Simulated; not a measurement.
# Where Sr sits on Ru(0001)

Sr atoms on one face of a Ru(0001) slab of four planes, one for every four atoms of the outermost plane. The atoms were relaxed with PBE. Deeper planes are drawn paler.

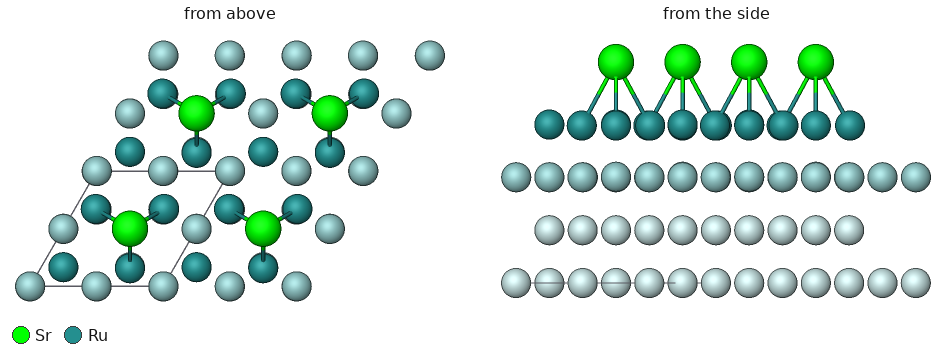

Each Sr sits in a hollow between three atoms, 2.56 Å above the outermost plane of Ru, with Sr–Ru distances of 3.03 Å. An atom of the second plane lies straight below, which makes it the hcp hollow. Whether another site would be lower in energy isn't told by this run.

Measured cost: 3.5 min on 4 threads of Arm Neoverse V2, shared host (relaxation of atoms and DOS, PBE, SrRu16, 17 atoms, k-mesh 7×7×1, cutoff 420 eV).
